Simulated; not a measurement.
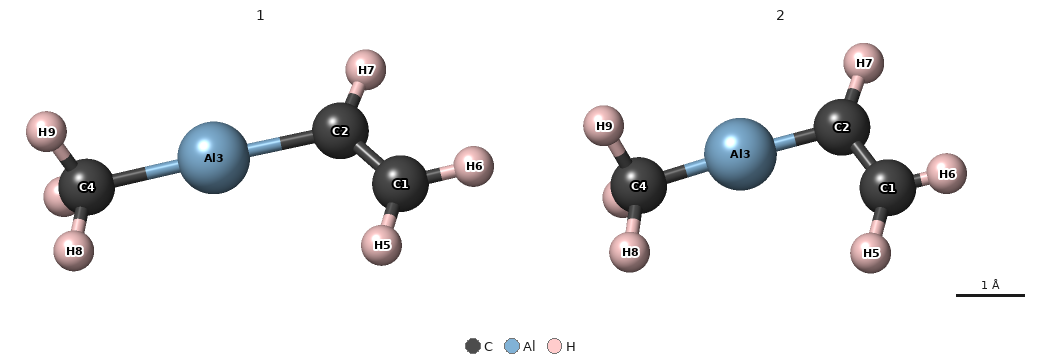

Two geometries of C3H6Al (charge +1), drawn at one scale. One is the start of a relaxation, the other its converged end. The picture is a ball-and-stick view, seen at a tilt.

Level of theory: RKS PBE-D4/def2-SVP. (force threshold 0.03 eV/Å; at most 250 steps)

Q: Which geometry has the lower energy?

A: Structure 1 is the relaxed one. The largest move after the best rigid fit is that of an H atom, 0.70 Å. Largest moves by element: H 0.70 Å, C 0.49 Å, Al 0.11 Å. Near-neighbour distances that change, for instance: Al–C 1.545 → 1.909 Å, Al–C 1.567 → 1.919 Å, C–H 0.887 → 1.106 Å, C–H 1.176 → 1.112 Å. Bond angles that change, for instance: C–C–Al 109.1° → 122.3°, C–C–H 132.0° → 118.8°, C–C–H 135.6° → 124.0°. The energy falls by 555.6 kJ/mol in 9 geometry steps. The largest force component goes from 11 to 0.019 eV/Å. Cost: 16 s on 2 threads of Intel Xeon Platinum 8259CL @ 2.50GHz, with other jobs on the host.
